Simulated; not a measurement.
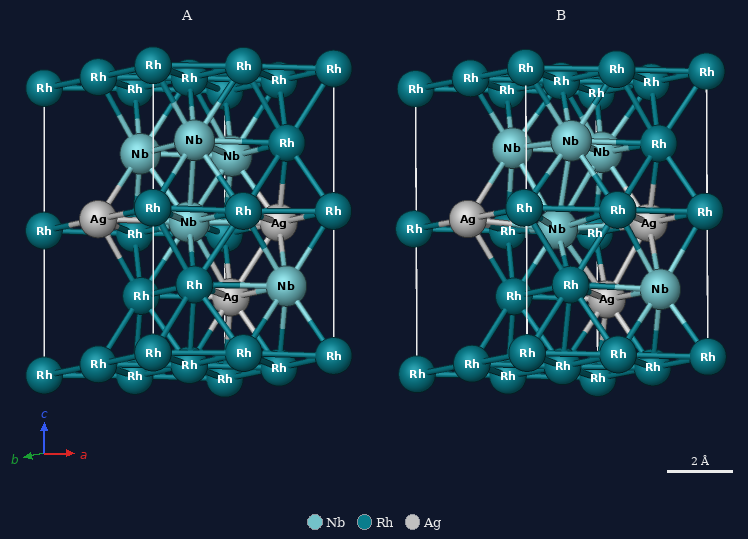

Two geometries of solid Nb5Ag2Rh9 (a generated structure, set up in P1) (coarse preliminary run), drawn at one scale. One is the start of a relaxation, the other its converged end. A ball-and-stick model of the cell of the calculation (origin shifted), seen from a free direction.

Method: DFT r2SCAN, scalar-relativistic, plane waves, PAW. Settings: plane-wave cutoff 500 eV; k-point mesh 3 × 3 × 2; occupations gaussian; smearing width 0.1 eV; mesh shifted by (0, 0, 0.5); no spin polarisation; cell and atoms relaxed; force threshold 0.04 eV/Å; at most 50 steps.

> Which geometry has the lower energy?

Structure B is the relaxed one. Case: elements placed on the hcp lattice at random. The largest move relative to the cell is that of a Nb atom, 0.29 Å along [−3 −2 −2]. Largest moves by element: Nb 0.29 Å, Ag 0.12 Å, Rh 0.10 Å. The volume changes by −2.5 %, with a 5.666 → 5.665 Å (0.0 %), b 5.666 → 5.640 Å (−0.5 %), c 9.066 → 9.012 Å (−0.6 %), α 90.0° → 89.1°, β 90.0° → 90.5°, γ 120.0° → 121.4°. Among the contacts that change: Nb–Nb 2.783 → 3.186 Å, Nb–Nb 2.792 → 3.086 Å, Nb–Rh 2.830 → 2.594 Å, Nb–Rh 2.865 → 2.631 Å. The space group stays P1 (No. 1). The energy falls by 78.3 meV per atom in 10 accepted moves (12 points after the start). The largest force component goes from 2.5 to 0.015 eV/Å. The pressure goes from −6.25 to 0.04 GPa. The line search rejected the trial step at point 5 of the run, counted from 0. At 1 point the geometry stayed and the basis and grid were re-selected for the new cell (energy shift of 0.1 meV per atom at most each time).

Limits of the set-up: the k-point mesh may be coarse for a cell with partly filled bands.

Run time: the r2SCAN cell relaxation behind this (16 atoms in its input) took 8.4 min on 4 threads of Arm Neoverse V1, with a peak memory of 1.8 GiB. The command was `dft run input.yaml --threads 4 --pin off --max-ram 9216MiB --backend cpu --events-out ev --progress --plain --runs-dir out`. The host was shared, and the program was a development build.
